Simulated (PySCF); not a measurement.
# C3H8BN: core binding energies at several levels of theory, part 2 of 3

PySCF 2.14.0. Atoms count from 0.

### 5 Core holes by ΔSCF: PBE0, X2C

Job settings and geometry (Å):

```
{"job": {"kind": "xps", "xc": "PBE0"}, "charge": 0, "multiplicity": 1}
C      2.317985    -0.359346    -0.544552
C      1.644596     0.519189     0.211934
B      0.098211     0.748418     0.130207
N     -0.769324    -0.309406    -0.133730
C     -2.199617    -0.248667    -0.285460
H      3.405814    -0.477554    -0.491500
H      1.806810    -0.993045    -1.280018
H      2.233961     1.149784     0.891165
H     -0.384965     1.851190     0.286956
H     -0.379010    -1.243039    -0.217185
H     -2.533778     0.791324    -0.171403
H     -2.722343    -0.858455     0.471595
H     -2.525004    -0.601389    -1.279417
```

Method: delta-SCF UKS PBE0, pcX-2 on the ionised atom, pcseg-1 elsewhere, spin-free X2C.

Output:

```text
ground state, core basis on atom 0 (C), 141 functions
  cycle   1  E = -198.52438748  |g| = 3.46e-01
  cycle   2  E = -198.52496015  |g| = 3.54e-01
  cycle   3  E = -198.55831448  |g| = 6.18e-02
  cycle   4  E = -198.55904842  |g| = 3.03e-02
  cycle   5  E = -198.55926922  |g| = 6.00e-03
  cycle   6  E = -198.55927825  |g| = 1.99e-03
  cycle   7  E = -198.55927973  |g| = 6.14e-04
  cycle   8  E = -198.55927868  |g| = 9.58e-05
  E(ground) = -198.55953635 Eh
hole in C 1s of atom 0
  cycle   1  E = -187.34010780  |g| = 1.51e+00
  cycle   2  E = -186.54319287  |g| = 1.82e+00
  cycle   3  E = -187.79690302  |g| = 4.77e-01
  cycle   4  E = -187.84696071  |g| = 3.67e-01
  cycle   5  E = -187.90980048  |g| = 7.26e-02
  cycle   6  E = -187.91228765  |g| = 1.36e-02
  cycle   7  E = -187.91243315  |g| = 4.89e-03
  cycle   8  E = -187.91247190  |g| = 3.21e-03
  cycle   9  E = -187.91249006  |g| = 1.60e-03
  cycle  10  E = -187.91250069  |g| = 7.69e-04
  cycle  11  E = -187.91250176  |g| = 2.79e-04
  E(ion) = -187.91277237 Eh   <S^2> = 0.7822   hole on atom = 1.000   binding energy = 289.713 eV
ground state, core basis on atom 1 (C), 141 functions
  cycle   1  E = -198.55921129  |g| = 5.88e-02
  cycle   2  E = -198.55910225  |g| = 2.53e-02
  cycle   3  E = -198.55902184  |g| = 3.06e-02
  cycle   4  E = -198.55926762  |g| = 8.19e-04
  cycle   5  E = -198.55926895  |g| = 1.01e-04
  E(ground) = -198.55948119 Eh
hole in C 1s of atom 1
  cycle   1  E = -187.35862410  |g| = 1.51e+00
  cycle   2  E = -186.84620267  |g| = 1.70e+00
  cycle   3  E = -187.85235038  |g| = 3.94e-01
  cycle   4  E = -187.90282466  |g| = 2.05e-01
  cycle   5  E = -187.92296190  |g| = 3.77e-02
  cycle   6  E = -187.92351178  |g| = 1.87e-02
  cycle   7  E = -187.92372790  |g| = 5.10e-03
  cycle   8  E = -187.92380892  |g| = 3.21e-03
  cycle   9  E = -187.92385972  |g| = 1.80e-03
  cycle  10  E = -187.92387279  |g| = 7.48e-04
  cycle  11  E = -187.92387321  |g| = 2.67e-04
  E(ion) = -187.92410127 Eh   <S^2> = 0.7922   hole on atom = 1.000   binding energy = 289.403 eV
ground state, core basis on atom 2 (B), 141 functions
  cycle   1  E = -198.55328779  |g| = 4.59e-02
  cycle   2  E = -198.55328432  |g| = 1.43e-02
  cycle   3  E = -198.55327476  |g| = 1.52e-02
  cycle   4  E = -198.55333394  |g| = 3.11e-03
  cycle   5  E = -198.55333657  |g| = 1.88e-04
  E(ground) = -198.55363270 Eh
hole in B 1s of atom 2
  cycle   1  E = -190.98185643  |g| = 1.18e+00
  cycle   2  E = -190.40052468  |g| = 1.45e+00
  cycle   3  E = -191.31671879  |g| = 3.89e-01
  cycle   4  E = -191.37762511  |g| = 2.12e-01
  cycle   5  E = -191.39778718  |g| = 4.92e-02
  cycle   6  E = -191.39891688  |g| = 2.07e-02
  cycle   7  E = -191.39916449  |g| = 7.51e-03
  cycle   8  E = -191.39922731  |g| = 4.27e-03
  cycle   9  E = -191.39929800  |g| = 2.23e-03
  cycle  10  E = -191.39933253  |g| = 9.43e-04
  cycle  11  E = -191.39933634  |g| = 4.66e-04
  E(ion) = -191.39963369 Eh   <S^2> = 0.7941   hole on atom = 1.000   binding energy = 194.670 eV
ground state, core basis on atom 3 (N), 141 functions
  cycle   1  E = -198.56980703  |g| = 7.30e-02
  cycle   2  E = -198.56973783  |g| = 2.51e-02
  cycle   3  E = -198.56967409  |g| = 3.08e-02
  cycle   4  E = -198.56987120  |g| = 1.03e-03
  cycle   5  E = -198.56987118  |g| = 1.05e-04
  E(ground) = -198.56990698 Eh
hole in N 1s of atom 3
  cycle   1  E = -183.00325941  |g| = 1.88e+00
  cycle   2  E = -182.58629616  |g| = 1.93e+00
  cycle   3  E = -183.67281628  |g| = 2.96e-01
  cycle   4  E = -183.69800813  |g| = 1.20e-01
  cycle   5  E = -183.70536860  |g| = 4.29e-02
  cycle   6  E = -183.70624298  |g| = 1.28e-02
  cycle   7  E = -183.70632913  |g| = 1.98e-03
  cycle   8  E = -183.70633270  |g| = 6.98e-04
  cycle   9  E = -183.70633285  |g| = 3.45e-04
  E(ion) = -183.70637359 Eh   <S^2> = 0.7608   hole on atom = 1.000   binding energy = 404.457 eV
ground state, core basis on atom 4 (C), 141 functions
  cycle   1  E = -198.55854581  |g| = 6.11e-02
  cycle   2  E = -198.55843054  |g| = 3.30e-02
  cycle   3  E = -198.55850654  |g| = 2.66e-02
  cycle   4  E = -198.55865406  |g| = 3.00e-03
  cycle   5  E = -198.55865664  |g| = 2.01e-04
  E(ground) = -198.55863519 Eh
hole in C 1s of atom 4
  cycle   1  E = -187.31058475  |g| = 1.51e+00
  cycle   2  E = -186.79898099  |g| = 1.69e+00
  cycle   3  E = -187.81296515  |g| = 3.01e-01
  cycle   4  E = -187.84494674  |g| = 1.44e-01
  cycle   5  E = -187.85437097  |g| = 3.89e-02
  cycle   6  E = -187.85497772  |g| = 1.28e-02
  cycle   7  E = -187.85506144  |g| = 4.14e-03
  cycle   8  E = -187.85507160  |g| = 2.07e-03
  cycle   9  E = -187.85507520  |g| = 6.81e-04
  cycle  10  E = -187.85507523  |g| = 2.94e-04
  E(ion) = -187.85499350 Eh   <S^2> = 0.7632   hole on atom = 1.000   binding energy = 291.261 eV
```

Run time: 46 s. Hardware: 1 thread of Arm Neoverse N1, shared host; peak memory 0.54 GiB.

Binding energies by hole, beside the orbital energy of the ground state; the difference holds orbital relaxation and, for a density functional, its self-interaction error:

| hole | stands for | environment | ΔSCF (eV) | −ε (eV) | ⟨S²⟩ |
| --- | --- | --- | --- | --- | --- |
| C1s on C0 | C0 | terminal =CH2 carbon | 289.71 | 278.3 | 0.782 |
| C1s on C1 | C1 | alkene CH | 289.40 | 277.8 | 0.792 |
| B1s on B2 | B2 | boron bonded to C, N, H | 194.67 | 183.9 | 0.794 |
| N1s on N3 | N3 | nitrogen bonded to C, B, H | 404.46 | 391.7 | 0.761 |
| C1s on C4 | C4 | methyl carbon bonded to N | 291.26 | 279.1 | 0.763 |

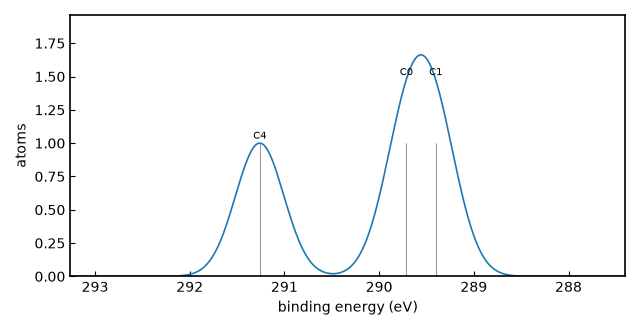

The C1s photoelectron lines, weighted by the number of atoms. Lines are broadened to a width of 0.60 eV (Gaussian).

### 6 Core holes by ΔSCF: PBE, X2C

The job, as its differences from that of step 5:

```diff
@@ -1,2 +1,2 @@
-{"job": {"kind": "xps", "xc": "PBE0"}, "charge": 0, "multiplicity": 1}
+{"job": {"kind": "xps", "xc": "PBE"}, "charge": 0, "multiplicity": 1}
 C      2.317985    -0.359346    -0.544552
```

Method: delta-SCF UKS PBE, pcX-2 on the ionised atom, pcseg-1 elsewhere, spin-free X2C.

Output:

```text
ground state, core basis on atom 0 (C), 141 functions
  cycle   1  E = -198.45884761  |g| = 4.96e-01
  cycle   2  E = -198.38376782  |g| = 7.19e-01
  cycle   3  E = -198.52766732  |g| = 1.32e-01
  cycle   4  E = -198.53160060  |g| = 5.53e-02
  cycle   5  E = -198.53235063  |g| = 1.54e-02
  cycle   6  E = -198.53240991  |g| = 6.73e-03
  cycle   7  E = -198.53242057  |g| = 2.10e-03
  cycle   8  E = -198.53242173  |g| = 2.49e-04
  E(ground) = -198.53275109 Eh
hole in C 1s of atom 0
  cycle   1  E = -187.32788650  |g| = 1.52e+00
  cycle   2  E = -185.46764193  |g| = 2.26e+00
  cycle   3  E = -187.58675167  |g| = 7.61e-01
  cycle   4  E = -187.72411801  |g| = 6.03e-01
  cycle   5  E = -187.88666485  |g| = 1.62e-01
  cycle   6  E = -187.89928878  |g| = 6.16e-02
  cycle   7  E = -187.90107256  |g| = 2.01e-02
  cycle   8  E = -187.90128673  |g| = 5.23e-03
  cycle   9  E = -187.90130278  |g| = 1.10e-03
  cycle  10  E = -187.90130357  |g| = 6.55e-04
  cycle  11  E = -187.90130449  |g| = 2.96e-04
  E(ion) = -187.90165120 Eh   <S^2> = 0.7716   hole on atom = 1.000   binding energy = 289.287 eV
ground state, core basis on atom 1 (C), 141 functions
  cycle   1  E = -198.53213747  |g| = 7.34e-02
  cycle   2  E = -198.53158725  |g| = 4.87e-02
  cycle   3  E = -198.53087238  |g| = 6.98e-02
  cycle   4  E = -198.53222662  |g| = 5.30e-03
  cycle   5  E = -198.53223487  |g| = 6.15e-04
  cycle   6  E = -198.53223479  |g| = 3.99e-04
  E(ground) = -198.53250428 Eh
hole in C 1s of atom 1
  cycle   1  E = -187.34473180  |g| = 1.52e+00
  cycle   2  E = -185.11909361  |g| = 2.31e+00
  cycle   3  E = -187.50007154  |g| = 8.30e-01
  cycle   4  E = -187.78479346  |g| = 5.21e-01
  cycle   5  E = -187.89386804  |g| = 1.80e-01
  cycle   6  E = -187.90822782  |g| = 6.29e-02
  cycle   7  E = -187.91037425  |g| = 1.78e-02
  cycle   8  E = -187.91054085  |g| = 7.86e-03
  cycle   9  E = -187.91057282  |g| = 2.72e-03
  cycle  10  E = -187.91058049  |g| = 1.18e-03
  cycle  11  E = -187.91058281  |g| = 6.84e-04
  cycle  12  E = -187.91058325  |g| = 1.07e-04
  E(ion) = -187.91088177 Eh   <S^2> = 0.7756   hole on atom = 1.000   binding energy = 289.029 eV
ground state, core basis on atom 2 (B), 141 functions
  cycle   1  E = -198.52671087  |g| = 5.62e-02
  cycle   2  E = -198.52663835  |g| = 2.07e-02
  cycle   3  E = -198.52637452  |g| = 3.69e-02
  cycle   4  E = -198.52673943  |g| = 7.02e-03
  cycle   5  E = -198.52675353  |g| = 6.20e-04
  cycle   6  E = -198.52675456  |g| = 2.42e-04
  E(ground) = -198.52713711 Eh
hole in B 1s of atom 2
  cycle   1  E = -190.96776802  |g| = 1.19e+00
  cycle   2  E = -189.66304487  |g| = 1.88e+00
  cycle   3  E = -191.24502484  |g| = 4.97e-01
  cycle   4  E = -191.30307809  |g| = 4.07e-01
  cycle   5  E = -191.38281679  |g| = 1.21e-01
  cycle   6  E = -191.38851942  |g| = 5.92e-02
  cycle   7  E = -191.39020165  |g| = 2.40e-02
  cycle   8  E = -191.39051878  |g| = 5.50e-03
  cycle   9  E = -191.39054000  |g| = 1.55e-03
  cycle  10  E = -191.39054258  |g| = 1.00e-03
  cycle  11  E = -191.39054419  |g| = 4.27e-04
  E(ion) = -191.39093151 Eh   <S^2> = 0.7791   hole on atom = 1.000   binding energy = 194.186 eV
ground state, core basis on atom 3 (N), 141 functions
  cycle   1  E = -198.54248457  |g| = 9.19e-02
  cycle   2  E = -198.54205867  |g| = 4.96e-02
  cycle   3  E = -198.54147951  |g| = 7.11e-02
  cycle   4  E = -198.54259351  |g| = 6.26e-03
  cycle   5  E = -198.54260409  |g| = 1.83e-03
  cycle   6  E = -198.54260579  |g| = 3.52e-04
  E(ground) = -198.54265717 Eh
hole in N 1s of atom 3
  cycle   1  E = -182.98493568  |g| = 1.89e+00
  cycle   2  E = -181.72984172  |g| = 2.44e+00
  cycle   3  E = -183.57107680  |g| = 4.92e-01
  cycle   4  E = -183.56212977  |g| = 4.37e-01
  cycle   5  E = -183.67700067  |g| = 1.45e-01
  cycle   6  E = -183.68730769  |g| = 5.67e-02
  cycle   7  E = -183.68903178  |g| = 8.96e-03
  cycle   8  E = -183.68906488  |g| = 2.29e-03
  cycle   9  E = -183.68906776  |g| = 4.20e-04
  E(ion) = -183.68912671 Eh   <S^2> = 0.7587   hole on atom = 1.000   binding energy = 404.185 eV
ground state, core basis on atom 4 (C), 141 functions
  cycle   1  E = -198.53178940  |g| = 7.51e-02
  cycle   2  E = -198.53137329  |g| = 5.04e-02
  cycle   3  E = -198.53126559  |g| = 5.43e-02
  cycle   4  E = -198.53190598  |g| = 9.12e-03
  cycle   5  E = -198.53192689  |g| = 5.47e-04
  cycle   6  E = -198.53192700  |g| = 3.28e-04
  E(ground) = -198.53189100 Eh
hole in C 1s of atom 4
  cycle   1  E = -187.29546529  |g| = 1.52e+00
  cycle   2  E = -184.19954726  |g| = 2.65e+00
  cycle   3  E = -186.96347340  |g| = 1.22e+00
  cycle   4  E = -187.74980097  |g| = 4.72e-01
  cycle   5  E = -187.82130414  |g| = 2.12e-01
  cycle   6  E = -187.83467015  |g| = 1.15e-01
  cycle   7  E = -187.84128189  |g| = 4.10e-02
  cycle   8  E = -187.84218788  |g| = 7.04e-03
  cycle   9  E = -187.84221236  |g| = 1.89e-03
  cycle  10  E = -187.84221451  |g| = 4.43e-04
  E(ion) = -187.84209480 Eh   <S^2> = 0.7607   hole on atom = 1.000   binding energy = 290.884 eV
```

Run time: 28 s. Hardware: 1 thread of Arm Neoverse N1, shared host; peak memory 0.53 GiB.

The holes in one table. −ε is the ground-state orbital energy:

| hole | stands for | environment | ΔSCF (eV) | −ε (eV) | ⟨S²⟩ |
| --- | --- | --- | --- | --- | --- |
| C1s on C0 | C0 | terminal =CH2 carbon | 289.29 | 269.0 | 0.772 |
| C1s on C1 | C1 | alkene CH | 289.03 | 268.5 | 0.776 |
| B1s on B2 | B2 | boron bonded to C, N, H | 194.19 | 176.3 | 0.779 |
| N1s on N3 | N3 | nitrogen bonded to C, B, H | 404.19 | 380.9 | 0.759 |
| C1s on C4 | C4 | methyl carbon bonded to N | 290.88 | 269.9 | 0.761 |

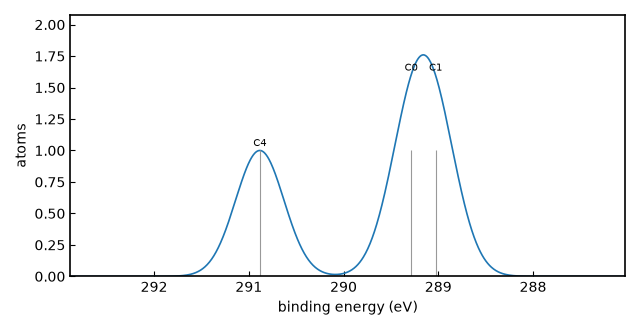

The C1s photoelectron lines, weighted by the number of atoms. Lines are broadened to a width of 0.60 eV (Gaussian).

### 7 Core-electron binding energies: HF, X2C

The job, as its differences from that of step 6:

```diff
@@ -1,2 +1,2 @@
-{"job": {"kind": "xps", "xc": "PBE"}, "charge": 0, "multiplicity": 1}
+{"job": {"kind": "xps", "xc": "HF"}, "charge": 0, "multiplicity": 1}
 C      2.317985    -0.359346    -0.544552
```

With the program's defaults for keys left out, this is: delta-SCF UKS HF, pcX-2 on the ionised atom, pcseg-1 elsewhere, spin-free X2C.

Output:

```text
ground state, core basis on atom 0 (C), 141 functions
  cycle   1  E = -197.40365633  |g| = 3.85e-01
  cycle   2  E = -197.45725755  |g| = 1.17e-01
  cycle   3  E = -197.46158939  |g| = 4.71e-02
  cycle   4  E = -197.46226966  |g| = 8.29e-03
  cycle   5  E = -197.46229111  |g| = 2.31e-03
  cycle   6  E = -197.46229425  |g| = 8.94e-04
  cycle   7  E = -197.46229469  |g| = 2.97e-04
  E(ground) = -197.46229469 Eh
hole in C 1s of atom 0
  cycle   1  E = -186.22661761  |g| = 1.49e+00
  cycle   2  E = -186.54568554  |g| = 8.69e-01
  cycle   3  E = -186.79420265  |g| = 1.20e-01
  cycle   4  E = -186.80209644  |g| = 3.64e-02
  cycle   5  E = -186.80340939  |g| = 2.19e-02
  cycle   6  E = -186.80482130  |g| = 1.43e-02
  cycle   7  E = -186.80570471  |g| = 1.10e-02
  cycle   8  E = -186.80630782  |g| = 8.33e-03
  cycle   9  E = -186.80686581  |g| = 3.75e-03
  cycle  10  E = -186.80696738  |g| = 1.39e-03
  cycle  11  E = -186.80697429  |g| = 6.90e-04
  cycle  12  E = -186.80697575  |g| = 3.92e-04
  E(ion) = -186.80697575 Eh   <S^2> = 0.9247   hole on atom = 1.000   binding energy = 289.946 eV
ground state, core basis on atom 1 (C), 141 functions
  cycle   1  E = -197.46269473  |g| = 2.46e-02
  cycle   2  E = -197.46274228  |g| = 4.28e-03
  cycle   3  E = -197.46274640  |g| = 2.68e-03
  cycle   4  E = -197.46274807  |g| = 3.86e-04
  E(ground) = -197.46274807 Eh
hole in C 1s of atom 1
  cycle   1  E = -186.25245231  |g| = 1.49e+00
  cycle   2  E = -186.56366842  |g| = 8.65e-01
  cycle   3  E = -186.81195001  |g| = 1.32e-01
  cycle   4  E = -186.82035944  |g| = 3.74e-02
  cycle   5  E = -186.82158677  |g| = 2.18e-02
  cycle   6  E = -186.82292847  |g| = 1.65e-02
  cycle   7  E = -186.82396979  |g| = 1.36e-02
  cycle   8  E = -186.82517208  |g| = 1.10e-02
  cycle   9  E = -186.82640270  |g| = 4.80e-03
  cycle  10  E = -186.82657053  |g| = 1.55e-03
  cycle  11  E = -186.82657939  |g| = 6.82e-04
  cycle  12  E = -186.82658081  |g| = 4.13e-04
  E(ion) = -186.82658081 Eh   <S^2> = 0.9914   hole on atom = 1.000   binding energy = 289.425 eV
ground state, core basis on atom 2 (B), 141 functions
  cycle   1  E = -197.45578355  |g| = 2.47e-02
  cycle   2  E = -197.45587389  |g| = 4.51e-03
  cycle   3  E = -197.45587977  |g| = 1.89e-03
  cycle   4  E = -197.45588077  |g| = 3.85e-04
  E(ground) = -197.45588077 Eh
hole in B 1s of atom 2
  cycle   1  E = -189.87439834  |g| = 1.16e+00
  cycle   2  E = -190.14661226  |g| = 5.41e-01
  cycle   3  E = -190.26784392  |g| = 1.45e-01
  cycle   4  E = -190.27761149  |g| = 3.99e-02
  cycle   5  E = -190.27866426  |g| = 1.66e-02
  cycle   6  E = -190.27931961  |g| = 1.36e-02
  cycle   7  E = -190.27997829  |g| = 1.21e-02
  cycle   8  E = -190.28076695  |g| = 1.17e-02
  cycle   9  E = -190.28148396  |g| = 1.15e-02
  cycle  10  E = -190.28273601  |g| = 1.13e-02
  cycle  11  E = -190.28435114  |g| = 1.02e-02
  cycle  12  E = -190.28519936  |g| = 9.70e-03
  cycle  13  E = -190.28560609  |g| = 9.08e-03
  cycle  14  E = -190.28644618  |g| = 1.01e-02
  cycle  15  E = -190.28758128  |g| = 4.78e-03
  cycle  16  E = -190.28748253  |g| = 5.90e-03
  cycle  17  E = -190.28744838  |g| = 4.49e-03
  cycle  18  E = -190.28762705  |g| = 8.65e-04
  cycle  19  E = -190.28763178  |g| = 2.47e-04
  E(ion) = -190.28763178 Eh   <S^2> = 1.3330   hole on atom = 1.000   binding energy = 195.058 eV
ground state, core basis on atom 3 (N), 141 functions
  cycle   1  E = -197.47399784  |g| = 2.95e-02
  cycle   2  E = -197.47407021  |g| = 5.03e-03
  cycle   3  E = -197.47407451  |g| = 2.94e-03
  cycle   4  E = -197.47407621  |g| = 2.75e-04
  E(ground) = -197.47407621 Eh
hole in N 1s of atom 3
  cycle   1  E = -181.91314202  |g| = 1.85e+00
  cycle   2  E = -182.33143862  |g| = 1.02e+00
  cycle   3  E = -182.60908539  |g| = 1.09e-01
  cycle   4  E = -182.61359119  |g| = 2.25e-02
  cycle   5  E = -182.61415198  |g| = 1.22e-02
  cycle   6  E = -182.61436790  |g| = 5.13e-03
  cycle   7  E = -182.61441027  |g| = 1.92e-03
  cycle   8  E = -182.61441675  |g| = 8.64e-04
  cycle   9  E = -182.61441815  |g| = 5.25e-04
  cycle  10  E = -182.61441914  |g| = 4.70e-04
  E(ion) = -182.61441914 Eh   <S^2> = 0.7761   hole on atom = 1.000   binding energy = 404.352 eV
ground state, core basis on atom 4 (C), 141 functions
  cycle   1  E = -197.46116090  |g| = 2.70e-02
  cycle   2  E = -197.46122702  |g| = 8.67e-03
  cycle   3  E = -197.46124089  |g| = 3.27e-03
  cycle   4  E = -197.46124315  |g| = 3.28e-04
  E(ground) = -197.46124315 Eh
hole in C 1s of atom 4
  cycle   1  E = -186.20090353  |g| = 1.49e+00
  cycle   2  E = -186.56294067  |g| = 7.37e-01
  cycle   3  E = -186.73832740  |g| = 1.05e-01
  cycle   4  E = -186.74301433  |g| = 2.38e-02
  cycle   5  E = -186.74361751  |g| = 1.62e-02
  cycle   6  E = -186.74406316  |g| = 8.85e-03
  cycle   7  E = -186.74426083  |g| = 2.93e-03
  cycle   8  E = -186.74428115  |g| = 9.96e-04
  cycle   9  E = -186.74428269  |g| = 3.65e-04
  E(ion) = -186.74428269 Eh   <S^2> = 0.7880   hole on atom = 1.000   binding energy = 291.623 eV
```

It took 26 s on 1 thread of Arm Neoverse N1, shared host; peak memory 0.53 GiB.

Binding energies by hole, beside the orbital energy of the ground state; the difference holds orbital relaxation and, for a density functional, its self-interaction error:

| hole | stands for | environment | ΔSCF (eV) | −ε (eV) | ⟨S²⟩ |
| --- | --- | --- | --- | --- | --- |
| C1s on C0 | C0 | terminal =CH2 carbon | 289.95 (doubtful) | 305.7 | 0.925 |
| C1s on C1 | C1 | alkene CH | 289.42 (doubtful) | 305.0 | 0.991 |
| B1s on B2 | B2 | boron bonded to C, N, H | 195.06 (doubtful) | 206.3 | 1.333 |
| N1s on N3 | N3 | nitrogen bonded to C, B, H | 404.35 | 423.4 | 0.776 |
| C1s on C4 | C4 | methyl carbon bonded to N | 291.62 | 306.4 | 0.788 |

Doubtful: the ion did not converge, its hole moved, or its ⟨S²⟩ is well above 0.75.

[end of part 2 of 3]
